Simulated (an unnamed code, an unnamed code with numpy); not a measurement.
# Band extrema and thermoelectric coefficients of GaP, part 2 of 2

How do electrons and holes move in GaP? Find the band edges, their curvature and the transport coefficients against doping.

unnamed code; DFT r2SCAN, scalar-relativistic, plane waves, PAW; PAW set soft_1.

So far, gap on the ground-state mesh (eV): step 2 (a first look on a coarse mesh) 1.91; step 3 (relaxing cell and atoms, k-mesh 8×8×8, smearing width 0.02 eV) 1.90. The relaxed cell has a = 5.452 Å (conventional setting).

**6. Search between mesh points**

An extremum need not lie on a mesh point. Small steps around each candidate give slope and curvature, and a Newton step moves towards the true extremum.

Input file input.yaml:

```yaml
crystal:
  lattice:
    - [0.0, 2.7257815206, 2.7257815206]
    - [2.7257815206, 0.0, 2.7257815206]
    - [2.7257815206, 2.7257815206, 0.0]
  atoms:
    - { symbol: P, position: [0.0, 0.0, 0.0] }
    - { symbol: Ga, position: [0.25, 0.25, 0.25] }
kpoints:
  mp_grid: { grid: [8, 8, 8] }
hamiltonian:
  xc: r2scan
  pseudopotentials: { kind: paw, paw: { folder: soft_1 } }
scf:
  occupations: { method: gaussian, width: 0.01 }
  n_extra_bands: 8
output:
  eigenvalues: true
  eigenstates:
    kpoints:
      - [0.0, 0.444444444, 0.444444444]
      - [0.0, 0.468500706, 0.468500706]
      - [0.024056261, 0.444444444, 0.468500706]
      - [0.024056261, 0.468500706, 0.444444444]
      - [0.017010345, 0.46145479, 0.478465135]
      - [-0.017010345, 0.46145479, 0.444444444]
      - [0.017010345, 0.478465135, 0.46145479]
      - [-0.017010345, 0.444444444, 0.46145479]
      - [0.034020691, 0.46145479, 0.46145479]
      - [0.0, 0.427434099, 0.46145479]
      - [0.0, 0.420388183, 0.420388183]
      - [-0.024056261, 0.444444444, 0.420388183]
      - [-0.024056261, 0.420388183, 0.444444444]
      - [-0.017010345, 0.427434099, 0.410423754]
      - [0.017010345, 0.427434099, 0.444444444]
      - [-0.017010345, 0.410423754, 0.427434099]
      - [0.017010345, 0.444444444, 0.427434099]
      - [-0.034020691, 0.427434099, 0.427434099]
      - [0.0, 0.46145479, 0.427434099]
checkpoint:
  read: start.run
  write: ck
  compress: false
  write_wavefunctions: false
  write_every: 100000
```

Started as:

```console
dft run input.yaml --threads 8 --pin off --max-ram 16384MiB --backend cpu --events-out ev --progress --plain --runs-dir out
```

Numbers of over 12 decimals in the logs are rounded to 6 here.

What it wrote:

```text
[...]
Crystal: 2 atoms, lattice volume = 40.504 Å³
Basis set: ecut = 500 eV, 965 PW (Γ), exchange–correlation on 120×120×120 points (64 copies of the dense FFT grid, shifted against one another)
Bands: 17, of which v1, the nominal top of the filled ones, is band 9 counted from 1 (8 counted from 0)
Symmetry: 24 space group operations
[...]
k-points: 29 of 512 (time reversal used)
[...]
SCF iter   3: F=-4550.489956 eV  HF=-4550.489956 eV  |F-HF|=6.57e-10  |Δ(HF+E_count)|=   1.20e-9  Δρ=1.81e-6  dr2=1.05e-9  dr2_τ=3.39e-11  ethr=2.26e-11  ⟨swp⟩=1.0  Hψ=1305  notcnv=0
SCF 1 converged in 3 iterations: F = -4550.489956 eV  dr2 = 1.05e-9
[...]
SCF converged after 3 iterations
Free energy (F): -4550.489956 eV
[...]
Internal energy: -4550.489956 eV  (E = F + TS)
E sigma→0 (E₀):  -4550.489956 eV
Fermi energy:    7.824961 eV
[...]
--- Band table (eV; the first three rows and the last of 29) ---
  k-point 0: bands = [... 5 lower, -6.1430, 6.8765, 6.8765, 6.8765, 9.2379, 11.0505, 11.0505, 11.0505, ... 4 higher]
  k-point 1: bands = [... 5 lower, -5.9293, 5.2533, 6.6376, 6.6376, 9.7679, 11.4165, 11.4165, 11.7344, ... 4 higher]
  k-point 2: bands = [... 5 lower, -5.3269, 2.9126, 6.1851, 6.1851, 9.4212, 11.9463, 11.9463, 13.7633, ... 4 higher]
  k-point 28: bands = [... 5 lower, -2.9545, 0.1454, 3.1676, 3.3376, 11.9095, 12.1705, 13.4195, 13.4591, ... 4 higher]
```

Run time: 2.5 s. Hardware: 8 threads of Intel Xeon at 2.50GHz (Skylake/Cascade Lake), shared host; peak memory 0.48 GiB.

**7. Locating the extrema**

input.yaml, the sections that differ from step 6:

```yaml
output:
  eigenvalues: true
  eigenstates:
    kpoints:
      - [0.0, 0.425982513, 0.425982513]
      - [0.0, 0.434001267, 0.434001267]
      - [0.008018754, 0.425982513, 0.434001267]
      - [0.008018754, 0.434001267, 0.425982513]
      - [0.005670115, 0.431652628, 0.437322743]
      - [-0.005670115, 0.431652628, 0.425982513]
      - [0.005670115, 0.437322743, 0.431652628]
      - [-0.005670115, 0.425982513, 0.431652628]
      - [0.01134023, 0.431652628, 0.431652628]
      - [0.0, 0.420312398, 0.431652628]
      - [0.0, 0.417963759, 0.417963759]
      - [-0.008018754, 0.425982513, 0.417963759]
      - [-0.008018754, 0.417963759, 0.425982513]
      - [-0.005670115, 0.420312398, 0.414642283]
      - [0.005670115, 0.420312398, 0.425982513]
      - [-0.005670115, 0.414642283, 0.420312398]
      - [0.005670115, 0.425982513, 0.420312398]
      - [-0.01134023, 0.420312398, 0.420312398]
      - [0.0, 0.431652628, 0.420312398]
# crystal, kpoints, hamiltonian, scf, checkpoint: as in step 6
```

What it wrote:

```text
[...]
Crystal: 2 atoms, lattice volume = 40.504 Å³
Basis set: ecut = 500 eV, 965 PW (Γ), exchange–correlation on 120×120×120 points (64 copies of the dense FFT grid, shifted against one another)
Bands: 17, of which v1, the nominal top of the filled ones, is band 9 counted from 1 (8 counted from 0)
Symmetry: 24 space group operations
[...]
k-points: 29 of 512 (time reversal used)
[...]
--- Band table (eV; the first three rows and the last of 29) ---
  k-point 0: bands = [... 5 lower, -6.1430, 6.8765, 6.8765, 6.8765, 9.2379, 11.0505, 11.0505, 11.0505, ... 4 higher]
  k-point 1: bands = [... 5 lower, -5.9293, 5.2533, 6.6376, 6.6376, 9.7679, 11.4165, 11.4165, 11.7344, ... 4 higher]
  k-point 2: bands = [... 5 lower, -5.3269, 2.9126, 6.1851, 6.1851, 9.4212, 11.9463, 11.9463, 13.7633, ... 4 higher]
  k-point 28: bands = [... 5 lower, -2.9545, 0.1454, 3.1676, 3.3376, 11.9095, 12.1705, 13.4195, 13.4591, ... 4 higher]
[key lines of the parts left out:]
SCF converged after 3 iterations
Free energy (F): -4550.489956 eV
Fermi energy:    7.824961 eV
```

It took 2.5 s on 8 threads; peak memory 0.47 GiB; 11 s of CPU time.

**8. Curvature at the band edges**

Central differences along 13 directions give the curvature at each extremum. Two step lengths are used, which the caption names.

input.yaml, the sections that differ from step 7:

```yaml
output:
  eigenvalues: true
  eigenstates:
    kpoints:
      - [0.0, 0.425262284, 0.425262284]
      - [0.0, 0.428732857, 0.428732857]
      - [0.003470573, 0.425262284, 0.428732857]
      - [0.003470573, 0.428732857, 0.425262284]
      - [0.002454066, 0.42771635, 0.430170416]
      - [-0.002454066, 0.42771635, 0.425262284]
      - [0.002454066, 0.430170416, 0.42771635]
      - [-0.002454066, 0.425262284, 0.42771635]
      [... 204 more points cut here ...]
# crystal, kpoints, hamiltonian, scf, checkpoint: as in step 7
```

What it wrote:

```text
[...]
Crystal: 2 atoms, lattice volume = 40.504 Å³
Basis set: ecut = 500 eV, 965 PW (Γ), exchange–correlation on 120×120×120 points (64 copies of the dense FFT grid, shifted against one another)
Bands: 17, of which v1, the nominal top of the filled ones, is band 9 counted from 1 (8 counted from 0)
Symmetry: 24 space group operations
[...]
k-points: 29 of 512 (time reversal used)
[...]
SCF iter   3: F=-4550.489956 eV  HF=-4550.489956 eV  |F-HF|=6.57e-10  |Δ(HF+E_count)|=   1.20e-9  Δρ=1.81e-6  dr2=1.05e-9  dr2_τ=3.39e-11  ethr=2.26e-11  ⟨swp⟩=1.0  Hψ=1305  notcnv=0
SCF 1 converged in 3 iterations: F = -4550.489956 eV  dr2 = 1.05e-9
[...]
SCF converged after 3 iterations
Free energy (F): -4550.489956 eV
[...]
Internal energy: -4550.489956 eV  (E = F + TS)
E sigma→0 (E₀):  -4550.489956 eV
Fermi energy:    7.824961 eV
[...]
--- Band table (eV; the first three rows and the last of 29) ---
  k-point 0: bands = [... 5 lower, -6.1430, 6.8765, 6.8765, 6.8765, 9.2379, 11.0505, 11.0505, 11.0505, ... 4 higher]
  k-point 1: bands = [... 5 lower, -5.9293, 5.2533, 6.6376, 6.6376, 9.7679, 11.4165, 11.4165, 11.7344, ... 4 higher]
  k-point 2: bands = [... 5 lower, -5.3269, 2.9126, 6.1851, 6.1851, 9.4212, 11.9463, 11.9463, 13.7633, ... 4 higher]
  k-point 28: bands = [... 5 lower, -2.9545, 0.1454, 3.1676, 3.3376, 11.9095, 12.1705, 13.4195, 13.4591, ... 4 higher]
```

Run time: 5.6 s. Hardware: 8 threads; peak memory 0.48 GiB.

This step gave:

* gap: 1.846 eV
* least direct gap at the extrema: 2.361 eV

Principal masses from central differences at 0.008 and 0.03 1/Å; none where several bands meet, where no mass tensor could be fitted or where the gap at the point is too small for a parabola. Band extrema:

```csv
band,point,k1,k2,k3,valleys in the zone,degeneracy,E - E_VBM (eV),direct gap there (eV),m1 (m_e),m2 (m_e),m3 (m_e),DOS mass of one valley (m_e),conductivity mass (m_e),non-parabolicity (1/eV)
conduction,Γ-X 0.85,0,0.4253,0.4253,6,1,1.846,4.549,0.225,0.225,1.03,0.374,0.305,-
conduction,L,0,0,-0.5,4,1,2.043,3.213,0.139,0.139,1.7,0.321,0.201,-
conduction,Γ,0,0,0,1,1,2.361,2.361,0.132,0.132,0.132,0.132,0.132,-
valence,Γ,0,0,0,1,3,0,2.361,-,-,-,-,-,-
```

Cartesian directions of the cell. Directional masses, by row:

```csv
band,point,branch from the edge,offset from the edge (eV),m along 100 (m_e),m along 010 (m_e),m along 001 (m_e),m along 110 (m_e),m along 101 (m_e),m along 011 (m_e),m along 111 (m_e)
conduction,Γ-X 0.85,1,0,1.03,0.225,0.225,0.369,0.369,0.226,0.305
conduction,L,1,0,0.201,0.201,0.201,0.357,0.139,0.139,0.155
conduction,Γ,1,0,0.132,0.132,0.132,0.132,0.132,0.132,0.132
valence,Γ,1,0,0.368,0.368,0.368,2.58,2.58,2.58,0.859
valence,Γ,2,0,0.368,0.368,0.368,0.368,0.368,0.368,0.859
valence,Γ,3,0,0.126,0.126,0.126,0.0972,0.0972,0.0972,0.0904
```

The band alignment (eV, zero at the valence-band maximum):

```csv
,energy (eV)
conduction Γ-X 0.85,1.85
conduction L,2.04
conduction Γ,2.36
valence Γ,0.00
valence Γ,0.00
valence Γ,0.00
```

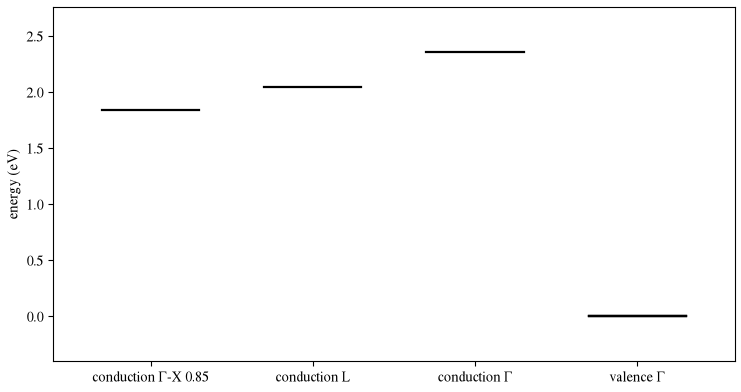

Band alignment.

The refined gap is 1.846 eV, 51 meV under the value on the ground-state mesh, which misses an extremum. The valence top is threefold here, which spin–orbit coupling would split.

**9. Boltzmann transport at constant relaxation time**

The bands are interpolated by star functions and summed on a fine mesh. With rigid bands and one relaxation time τ, the Seebeck coefficient is free of τ and the conductivities scale with it.

This step: DFT r2SCAN, scalar-relativistic, plane waves, PAW; PAW set soft_1 (unnamed code with numpy post-processing).

This step gave:

* hole density-of-states mass at 300 K: 1.2 m_e, all valleys
* electron density-of-states mass at 300 K: 1.24 m_e, all valleys; rough where light
* gap used: 1.846 eV

Rigid bands, constant relaxation time; rows that the mesh does not resolve are left out; x, y and z agree. Transport, by row, the first 40 of 48 rows:

```csv
T (K),"doping (cm^-3, + holes)",mu - E_VBM (eV),S x (uV/K),sigma/tau x (1/(Ω m s)),kappa_e/tau x (W/(m K s)),S² sigma/tau x (W/(m K² s)),"R_H, B along z (cm³/C)",Lorenz number (1e-8 V²/K²),conductivity mass (m_e),minority/majority carriers,mean S with tau ~ 1/DOS (uV/K)
300,-1.00e21,2.09,-57.8,6.76e19,5.04e14,2.26e11,-0.00404,2.48,0.417,2.60e-37,-26.1
300,-3.00e20,1.962,-82.9,2.17e19,1.49e14,1.49e11,-0.0159,2.3,0.39,1.20e-34,-47.4
300,-1.00e20,1.895,-145.9,7.92e18,4.69e13,1.69e11,-0.0515,1.97,0.356,4.80e-33,-106.7
300,-3.00e19,1.849,-237,2.47e18,1.35e13,1.39e11,-0.175,1.83,0.343,9.50e-32,-193.3
300,-1.00e19,1.816,-327.9,8.32e17,4.44e12,8.94e10,-0.527,1.78,0.339,1.00e-30,-282.5
300,-3.00e18,1.783,-430.3,2.51e17,1.33e12,4.64e10,-1.76,1.76,0.337,1.20e-29,-384.3
300,-1.00e18,1.755,-524.5,8.36e16,4.41e11,2.30e10,-5.28,1.76,0.337,1.10e-28,-478.4
300,-1.00e17,1.695,-722.8,8.37e15,4.41e10,4.37e9,-52.8,1.75,0.337,1.10e-26,-676.5
300,1.00e17,0.1498,745.7,6.69e15,4.04e10,3.72e9,66.5,2.02,0.421,1.10e-26,667.3
300,1.00e18,0.09,547.6,6.70e16,4.04e11,2.01e10,6.64,2.01,0.421,1.10e-28,469.4
300,3.00e18,0.0611,453.5,2.01e17,1.21e12,4.14e10,2.2,2.01,0.42,1.20e-29,375.8
300,1.00e19,0.0283,351.7,6.76e17,4.03e12,8.35e10,0.654,1.99,0.417,1.00e-30,276
300,3.00e19,-0.0047,261.8,2.06e18,1.20e13,1.41e11,0.212,1.95,0.411,9.40e-32,193.1
300,1.00e20,-0.0494,168.6,7.07e18,3.98e13,2.01e11,0.0595,1.88,0.399,5.00e-33,125.1
300,3.00e20,-0.1125,89.1,2.13e19,1.30e14,1.69e11,0.0184,2.03,0.396,1.40e-34,70
300,1.00e21,-0.254,39.5,6.39e19,4.59e14,1.00e11,0.0051,2.39,0.441,1.80e-37,20.4
600,-1.00e21,2.076,-107.2,6.92e19,1.00e15,7.95e11,-0.00415,2.41,0.407,3.90e-19,-56.5
600,-3.00e20,1.94,-162.1,2.13e19,3.02e14,5.59e11,-0.0151,2.37,0.397,1.80e-17,-102.1
600,-1.00e20,1.856,-237.3,7.38e18,9.72e13,4.16e11,-0.048,2.19,0.382,2.80e-16,-178.1
600,-3.00e19,1.784,-334,2.26e18,2.86e13,2.52e11,-0.163,2.11,0.375,3.80e-15,-274.8
600,-1.00e19,1.724,-426.6,7.56e17,9.46e12,1.38e11,-0.493,2.09,0.373,3.60e-14,-367.4
600,-3.00e18,1.661,-529.7,2.27e17,2.83e12,6.38e10,-1.65,2.08,0.372,4.10e-13,-470.4
600,-1.00e18,1.603,-624.1,7.58e16,9.43e11,2.95e10,-4.94,2.07,0.372,3.70e-12,-564.8
600,-1.00e17,1.484,-822.5,7.58e15,9.43e10,5.13e9,-49.4,2.07,0.371,3.70e-10,-763.2
600,1.00e17,0.3611,829.5,6.89e15,7.09e10,4.74e9,58.1,1.71,0.409,3.70e-10,776.9
600,1.00e18,0.2419,631.2,6.89e16,7.09e11,2.75e10,5.81,1.71,0.409,3.70e-12,578.7
600,3.00e18,0.1848,536.6,2.07e17,2.13e12,5.95e10,1.93,1.71,0.409,4.10e-13,484.4
600,1.00e19,0.1216,433.1,6.90e17,7.11e12,1.29e11,0.579,1.72,0.409,3.60e-14,381.8
600,3.00e19,0.0619,339.2,2.07e18,2.14e13,2.38e11,0.192,1.72,0.408,3.80e-15,290.4
600,1.00e20,-0.0102,238.1,6.91e18,7.31e13,3.92e11,0.0563,1.76,0.408,2.80e-16,196
600,3.00e20,-0.0942,150.9,2.05e19,2.33e14,4.67e11,0.0181,1.9,0.413,1.80e-17,117
600,1.00e21,-0.245,78.5,6.33e19,8.45e14,3.90e11,0.00509,2.22,0.445,3.00e-19,47.4
900,-1.00e21,2.054,-148.4,7.04e19,1.46e15,1.55e12,-0.00419,2.3,0.4,6.60e-13,-88.1
900,-3.00e20,1.901,-222.6,2.12e19,4.47e14,1.05e12,-0.0147,2.34,0.398,1.60e-11,-151
900,-1.00e20,1.796,-305.3,7.19e18,1.49e14,6.70e11,-0.0454,2.3,0.392,1.90e-10,-232.4
900,-3.00e19,1.695,-404.5,2.17e18,4.45e13,3.56e11,-0.153,2.28,0.389,2.30e-9,-331.4
900,-1.00e19,1.608,-497.8,7.26e17,1.48e13,1.80e11,-0.461,2.27,0.388,2.10e-8,-424.7
900,-3.00e18,1.514,-601.1,2.18e17,4.44e12,7.88e10,-1.54,2.27,0.388,2.40e-7,-528
900,-1.00e18,1.428,-695.6,7.27e16,1.48e12,3.52e10,-4.62,2.27,0.388,2.10e-6,-622.5
900,-1.00e17,1.249,-893.5,7.27e15,1.56e11,5.81e9,-46.2,2.39,0.388,2.10e-4,-820.3
```

Mean of the diagonal. The Seebeck coefficient by p-type doping:

```csv
p-type doping (cm^-3),300 K (μV/K),600 K (μV/K),900 K (μV/K)
1.0e17,746,830,877
1.0e18,548,631,679
3.0e18,454,537,585
1.0e19,352,433,481
3.0e19,262,339,387
1.0e20,169,238,285
3.0e20,89.1,151,196
1.0e21,39.5,78.5,113
```

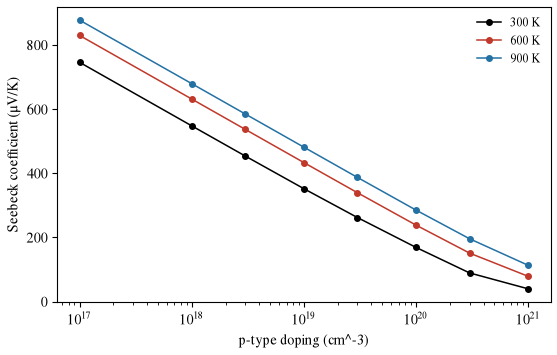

Seebeck coefficient, plotted against p-type doping.

Density of states against energy, zero at the valence-band maximum; read off at these points:

```csv
energy (eV),density of states (states/eV/cell)
-1.500,1.18
-1.440,1.33
-1.250,1.22
-1.000,0.811
-0.750,0.549
-0.500,0.365
-0.250,0.237
0.000,0.014
0.250,0
0.500,0
0.750,0
1.000,0
1.250,0
1.500,0
1.750,0
2.000,0.169
2.250,0.489
2.500,0.682
2.750,1.03
3.000,1.48
3.120,1.88
3.250,1.76
```

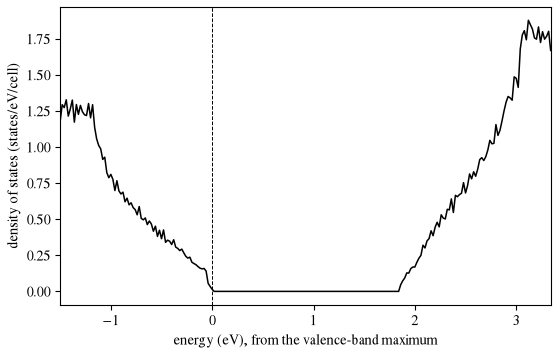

Density of states, plotted against energy.

Settings: bands on 18×18×18 points, 1247 star functions (5 a point), sums on 108×108×108; no shift of the gap.

The thermal density-of-states mass of electrons, 1.2 mₑ, agrees with 1.2 mₑ from the curvature and the valley count.

**10. Results**

| Property | Result |
| --- | --- |
| gap | 1.846 eV, indirect |
| valence-band maximum | Γ |
| conduction-band minimum | Γ–X at 0.85 |
| electron masses (mₑ) | 0.225, 0.225, 1.03 |
| electron valleys | 6 |
| hole masses along [100], from the top branch down (mₑ) | 0.368, 0.368, 0.126 |
| hole masses along [111], from the top branch down (mₑ) | 0.859, 0.859, 0.0904 |
| Seebeck coefficient at 300 K, n-type 1e19 cm⁻³ (x, y, z) | -328, -328, -328 µV/K |
| Seebeck coefficient at 300 K, p-type 1e19 cm⁻³ (x, y, z) | 352, 352, 352 µV/K |

GaP has an indirect gap of 1.85 eV at this level, from Γ to Γ–X at 0.85, with conductivity masses of 0.30 mₑ (from the curvature) for electrons and 0.42 mₑ (thermal average) for holes. The conduction valley is strongly anisotropic: its heaviest mass is 4.6 times its lightest. A second conduction valley lies only 0.197 eV higher and fills at high doping or temperature. The valence top is 3-fold degenerate, so holes have several branches whose masses depend on direction. Spin–orbit coupling, left out here, would split a branch off, which lowers the hole density of states and the p-type Seebeck coefficient. At 1e20 cm⁻³ and 300 K the power factor over τ is larger for holes, by a factor of 1.2; equal relaxation times are assumed, which favours heavy bands. Between 1e17 and 1e18 cm⁻³ the Seebeck coefficient of holes falls by 198 µV/K, the (k/e) ln 10 = 198 µV/K a decade of a non-degenerate gas. Semilocal functionals usually give gaps that are too small, and light masses that are too light along with them. Spin–orbit coupling is left out, which can shift and split bands of the heavier elements. The PAW files were made for PBE, whichever functional acts on the valence electrons.

[Launcher and loader lines and one remark on files are left out of these logs.]

[Logs are printed without paths, hosts, clocks, repeated set-up lines and the standing remarks that a program may print on its own settings, such as how far it seeks lower states.]

[Hosts, paths, dates, database ids (printed as entryN), source tags and the programs' standing remarks are cut or masked in the printed files.]
